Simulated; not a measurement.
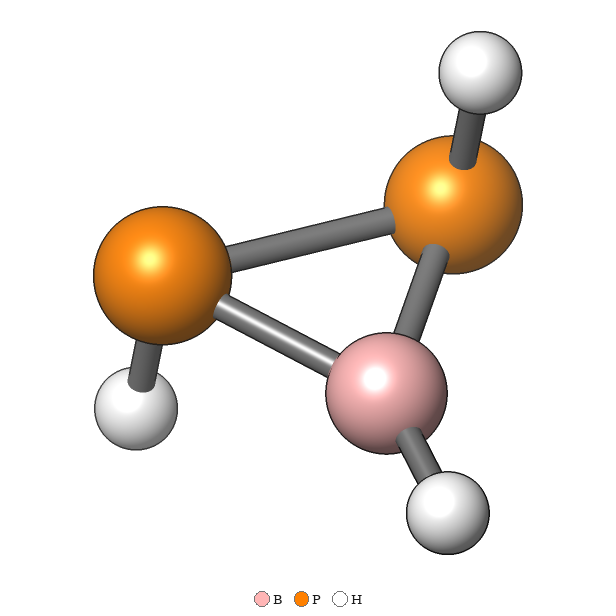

The picture shows the input geometry.

Input:

```yaml
crystal:
  periodic: [false, false, false]
  atoms:
    - {symbol: B, position_ang: [-0.643837, -0.351214, -0.352060]}
    - {symbol: P, position_ang: [0.694149, 0.954596, -0.603081]}
    - {symbol: P, position_ang: [0.449051, -0.385131, 1.185037]}
    - {symbol: H, position_ang: [-1.593935, -0.848156, -0.854615]}
    - {symbol: H, position_ang: [1.533951, 0.018828, -1.274018]}
    - {symbol: H, position_ang: [-0.397380, 0.547078, 1.852637]}
basis:
  gaussian: {orbitals: def2-SVP}
hamiltonian: {xc: {name: BLYP}, dispersion: d3bj}
md: {timestep: 0.5 fs, n_steps: 50, ensemble: nvt_nose_hoover, temperature: 1500, initial_velocities: maxwell_boltzmann, seed: 938}
```

Command:

```sh
dft run in.yaml --threads 2 --pin off --events-out ev --progress --plain --max-ram 4352MiB
```

Output (its end):

```
mean field -19294.01822887 eV, -709.0420919557 hartree, gradient 5.7e-5 eV, S^2 0.000000; 0 other end points of the search recorded, 0 dependent functions left out
the calculation of the forces begins
reference -19294.01851035 eV, -709.0421022999 hartree; 19, 19 occupied and 46, 46 virtual orbitals, 742 factors
md step    49: t =    24.50 fs  T =   669.1 K  F+E_penalty+E_count = -19294.34163982 eV  E_kin = 0.345952 eV  conserved = -19294.00289385 eV  (26 SCF iters, 3 dispersion substeps)
these checks for a lower state are left out or cut short: starts, cluster_reference, orbital_swaps, neighbouring_geometries, increment
742 factors; their error is unknown
mean field -19294.01586440 eV, -709.0420050629 hartree, gradient 5.8e-5 eV, S^2 0.000000; 0 other end points of the search recorded, 0 dependent functions left out
the calculation of the forces begins
reference -19294.01614564 eV, -709.0420153982 hartree; 19, 19 occupied and 46, 46 virtual orbitals, 742 factors
742 factors; their error is unknown
mean field -19294.01586440 eV, -709.0420050629 hartree, gradient 5.8e-5 eV, S^2 0.000000; 1 other end points of the search recorded, 0 dependent functions left out
the calculation of the forces begins
reference -19294.01614564 eV, -709.0420153982 hartree; 19, 19 occupied and 46, 46 virtual orbitals, 742 factors
md step    50: t =    25.00 fs  T =   666.6 K  F+E_penalty+E_count = -19294.33975564 eV  E_kin = 0.344641 eV  conserved = -19294.00277631 eV  (26 SCF iters, 3 dispersion substeps)
Total energy: -19294.34003687 eV, -709.0539181817 hartree
Atom 0 at    -0.656137    -0.375908    -0.385533 Å, force     0.535053     0.850028     0.472873 eV/Å
Atom 1 at     0.688761     0.940215    -0.610040 Å, force     1.132576    -0.144257    -0.715713 eV/Å
Atom 2 at     0.423098    -0.380154     1.196126 Å, force     0.636633    -0.986748    -0.605435 eV/Å
Atom 3 at    -1.626800    -0.852980    -0.867809 Å, force    -0.251505    -0.339045    -0.162209 eV/Å
Atom 4 at     1.981616     0.507073    -1.346397 Å, force    -1.391249     0.041237     0.606207 eV/Å
Atom 5 at     0.282757     0.617433     2.170270 Å, force    -0.661508     0.578786     0.404277 eV/Å
Dipole moment:    -0.028824     0.016555     0.017756 e Å
```

The run converged.

The run behind this (6 atoms in its input) took 34 s of wall time on 2 threads of Arm Neoverse V1. The host was shared with other jobs. The program was a development build.
